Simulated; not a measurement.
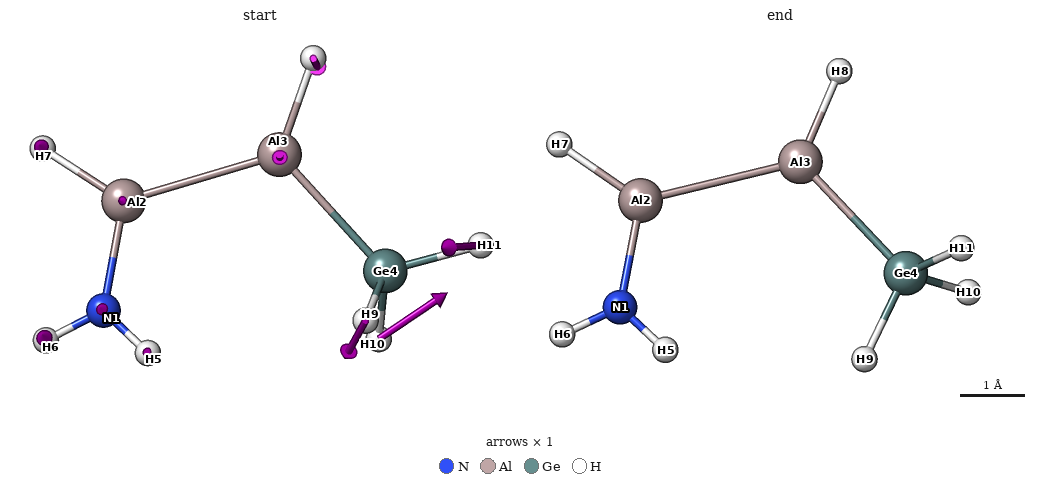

The structure of Al2GeNH7 before (left) and after (right) a relaxation, at one scale. The purple arrows give the displacements, at their true length.

A ball-and-stick model, seen face on.

The start comes from PBE-D4/def2-SVP.

Level of theory: RKS PBE0-D4/def2-TZVP. Settings: force threshold 0.005 eV/Å; at most 150 steps.

Summarise the run.

Answer. The largest move after the best rigid fit is that of H10, 1.32 Å. By element the largest moves are H 1.32 Å, Al 0.32 Å, N 0.20 Å, Ge 0.05 Å. Among the contacts that change: N1–Al2 1.795 → 1.773 Å, Ge4–H9 1.563 → 1.545 Å, Ge4–H10 1.561 → 1.545 Å, N1–H5 1.024 → 1.008 Å. Among the angles between lasting bonds that change: Al3–Ge4–H11 117.5° → 112.7°, Al3–Ge4–H9 110.1° → 113.1°, Al2–Al3–Ge4 116.5° → 118.9°. Among other motions, groups turn about Al3–Ge4 by about 65°. After 66 accepted moves (79 points after the start) the energy has fallen by 3.29 kJ/mol. Largest force component: 0.69 eV/Å at the start, 0.0035 eV/Å at the end. The line search rejected the trial steps at points 16, 18, 29, 30, 33, 35, 42, 46 and more of the run, counted from 0.

The PBE0-D4/def2-TZVP relaxation behind this (11 atoms in its input) needed 96 s of wall time on 4 threads of AMD EPYC 9R45. Launch command: `dft run in.yaml --threads 4 --pin off --events-out ev --progress --plain --max-ram 10444MiB`. The host was shared, so the time is rough. The program was a development build.
